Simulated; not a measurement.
A series of calculations on Si₂AsH₇ and related structures

### Relaxation

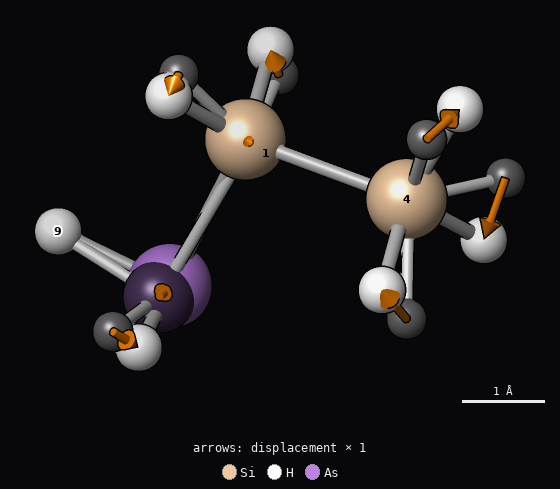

A relaxation of Si2AsH7. The starting structure is drawn faded, the final one solid; orange arrows show the displacements, at their true length. The two geometries are superimposed by the best rigid fit.

A ball-and-stick model, seen at a tilt.

It is one of the separated products of a reaction.

Method: RKS PBE0-D4/def2-TZVP.

Input
```yaml
crystal:
  periodic: [false, false, false]
  atoms:
    - {symbol: Si, position_ang: [-0.322243, -1.303374, -0.481468]}
    - {symbol: H, position_ang: [-1.031129, -2.464124, -1.097366]}
    - {symbol: H, position_ang: [0.311846, -1.794681, 0.770906]}
    - {symbol: Si, position_ang: [-1.829032, 0.439065, -0.094763]}
    - {symbol: As, position_ang: [1.251782, -0.626569, -2.121747]}
    - {symbol: H, position_ang: [-2.153732, 0.583239, 1.349449]}
    - {symbol: H, position_ang: [-1.312139, 1.729004, -0.622098]}
    - {symbol: H, position_ang: [-3.110783, 0.158865, -0.807786]}
    - {symbol: H, position_ang: [2.147460, -1.837136, -1.892693]}
    - {symbol: H, position_ang: [2.044560, 0.225145, -1.142045]}
basis:
  gaussian: {orbitals: def2-TZVP}
hamiltonian: {xc: pbe0, dispersion: d4}
relax: {f_tol: 0.005, max_steps: 200}
```

Launched with:
```bash
dft run in.yaml --threads 8 --pin off --events-out ev --progress --plain --max-ram 19148MiB
```

**Atoms of which element are displaced furthest, and by how much?**

Hydrogen: up to 0.82 Å, against 0.33 Å for arsenic.

**What did the optimiser do to the structure, and how much energy did it gain?**

Over 18 geometry steps the energy falls by 4.21 kJ/mol. Largest force component: 0.33 eV/Å at the start, 0.0025 eV/Å at the end. The largest moves after the best rigid fit, 0.82 Å, are those of H7 and H8. Largest moves by element: H 0.82 Å, As 0.33 Å, Si 0.10 Å. Among the angles between lasting bonds that change: H2–Si1–As5 104.6° → 107.3°, H3–Si1–Si4 112.5° → 110.2°. Among other motions, groups turn about Si1–Si4 by about 45°. The run took 29 s on 8 threads of Arm Neoverse V1, with other jobs on the host.

### Relaxation

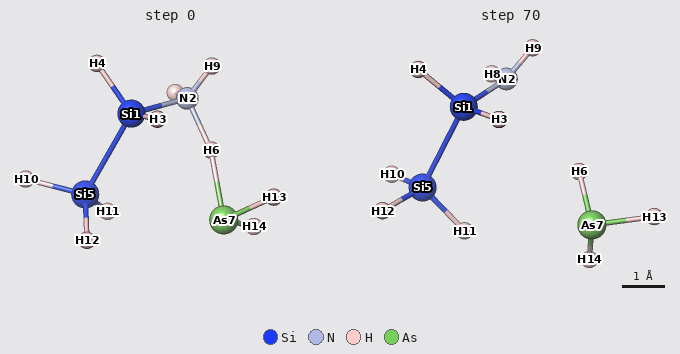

The structure of Si₂AsNH₁₀ (started from a transition state, displaced along its imaginary mode) before (left) and after (right) a relaxation, at one scale.

Style: ball-and-stick. Shown face on.

All numbers below come from RKS PBE0-D4/def2-TZVP.

Input file:
```yaml
crystal:
  periodic: [false, false, false]
  atoms:
    - {symbol: Si, position_ang: [-0.350077, -0.926563, 0.920313]}
    - {symbol: N, position_ang: [1.094085, 0.107704, 1.174606]}
    - {symbol: H, position_ang: [0.142498, -2.135950, 0.196743]}
    - {symbol: H, position_ang: [-0.759394, -1.299352, 2.280073]}
    - {symbol: Si, position_ang: [-1.978661, 0.300792, -0.264469]}
    - {symbol: H, position_ang: [1.234805, 0.298518, -0.189961]}
    - {symbol: As, position_ang: [0.977018, 0.277395, -1.977086]}
    - {symbol: H, position_ang: [0.903108, 0.970154, 1.683983]}
    - {symbol: H, position_ang: [1.884904, -0.361918, 1.606995]}
    - {symbol: H, position_ang: [-3.214295, 0.308618, 0.577935]}
    - {symbol: H, position_ang: [-1.537918, 1.710368, -0.397328]}
    - {symbol: H, position_ang: [-2.328526, -0.299364, -1.570744]}
    - {symbol: H, position_ang: [2.258280, -0.546897, -2.087481]}
    - {symbol: H, position_ang: [1.674072, 1.596393, -1.953479]}
basis:
  gaussian: {orbitals: def2-TZVP}
hamiltonian: {xc: pbe0, dispersion: d4}
relax: {f_tol: 0.005, max_steps: 200}
```

Run as
```bash
dft run in.yaml --threads 8 --pin off --events-out ev --progress --plain --max-ram 19148MiB
```

Question: What changed between the two?

Answer: The largest moves after the best rigid fit, 1.29 Å, are those of H12 and H13. By element the largest moves are H 1.29 Å, As 0.71 Å, N 0.69 Å, Si 0.26 Å. Among the contacts that change: N2–H6 1.385 → 2.846 Å, Si5–As7 3.416 → 4.225 Å, Si1–As7 3.407 → 4.200 Å, H6–As7 1.806 → 1.521 Å. Among the angles between lasting bonds that change: N2–Si1–H4 103.9° → 115.4°, H6–As7–H14 84.7° → 92.3°, H4–Si1–Si5 113.9° → 107.8°. Among other motions, groups turn about Si1–Si5 by about 70°. After 65 accepted moves (70 points after the start) the energy has fallen by 93.9 kJ/mol. The largest force component goes from 1.1 to 0.0039 eV/Å. The line search rejected the trial steps at points 15, 16, 19, 40, 58 of the run, counted from 0. The forces were under the threshold at step 63 (counted from 0), but the run went on from there. The run took 3 min on 8 threads of Arm Neoverse V1, with other jobs on the host.

### Reaction

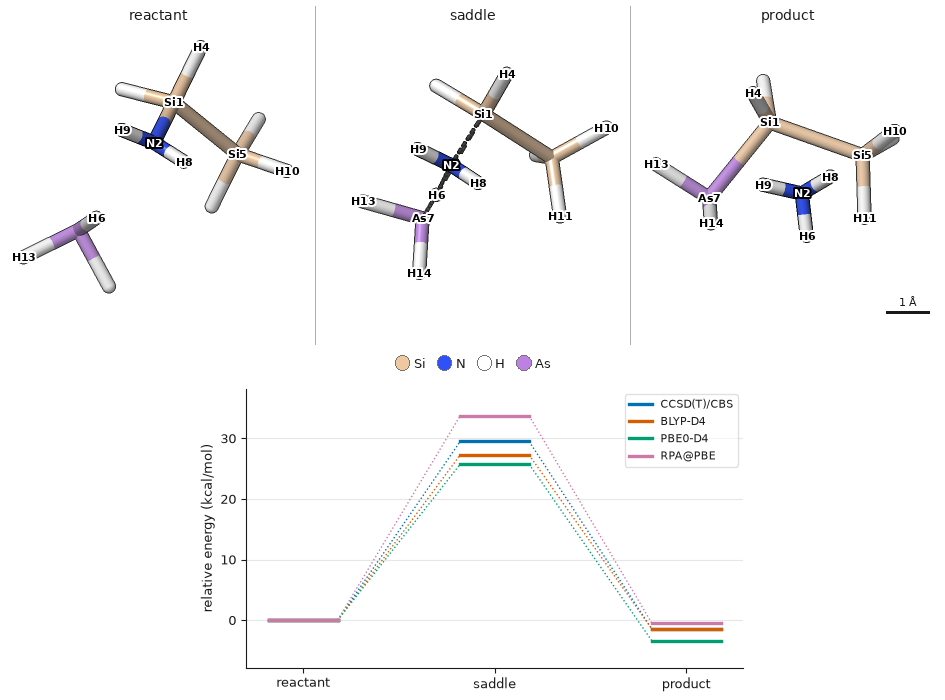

A reaction step of Si2AsNH10, with its energy diagram. A stick model, seen from a free direction. Dashed sticks mark bonds that form or break.

Stationary points at PBE0-D4/def2-TZVP, single-point energies with CCSD(T)/CBS, BLYP-D4, PBE0-D4, RPA@PBE (def2-TZVPP where no basis is named). The energies are electronic, without zero-point or thermal terms, and both ends are the minima reached downhill from the saddle, with any fragments still in contact. CCSD(T)/CBS stands for a frozen-core estimate: MP2 correlation extrapolated from def2-TZVPP and def2-QZVPP, CCSD(T) minus MP2 from the smaller set.

> What happens, and what does it cost?

Counted by bonded pieces, the reactant holds AsH₃ + Si₂H₇N and the product holds NH₃ + Si₂AsH₇. From the reactant over the saddle to the product, bonds form: As–Si (4.20 → 3.31 → 2.37 Å), H–N (2.85 → 1.10 → 1.01 Å). Bonds break: N–Si (1.73 → 1.86 → 3.23 Å), As–H (1.52 → 2.18 → 4.10 Å). The saddle has one imaginary mode, 154i cm⁻¹. With CCSD(T)/CBS the barrier is 29.5 kcal/mol from the reactant and 30.9 kcal/mol from the product, and the product lies 1.4 kcal/mol below the reactant.

```tsv
level	barrier from the reactant (kcal/mol)	barrier from the product (kcal/mol)	the product less the reactant (kcal/mol)
CCSD(T)/CBS	29.5	30.9	−1.4
BLYP-D4	27.3	28.7	−1.4
PBE0-D4	25.7	29.1	−3.4
RPA@PBE	33.7	34.2	−0.5
```

Against CCSD(T)/CBS, BLYP-D4 comes closest on the barrier from the reactant (−2.2 kcal/mol) and RPA@PBE misses most (+4.2 kcal/mol).

Limits of the set-up: the start holds two separate molecules, 2.8 Å apart at their closest, whose relative position is a soft coordinate.
